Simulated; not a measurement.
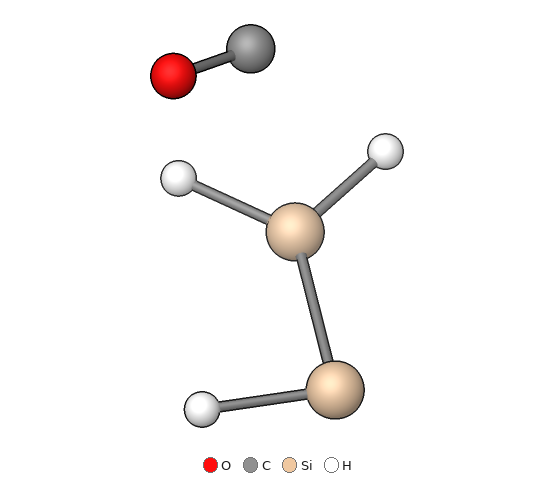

Charge −1, singlet. Computed geometry: PBE0-D4/def2-TZVPD optimisation. No frequency run is at hand to confirm it as a minimum. Method: RKS B3LYP-D4/def2-TZVPPD.

Q: Give the dispersion correction at this level.

A: −29.2 kJ/mol.

Time and hardware: the B3LYP-D4/def2-TZVPPD run behind this (7 atoms in its input) needed 2.9 s (wall time) on 2 threads of Intel Xeon 6975P-C. The host was shared, and the program was a development build.
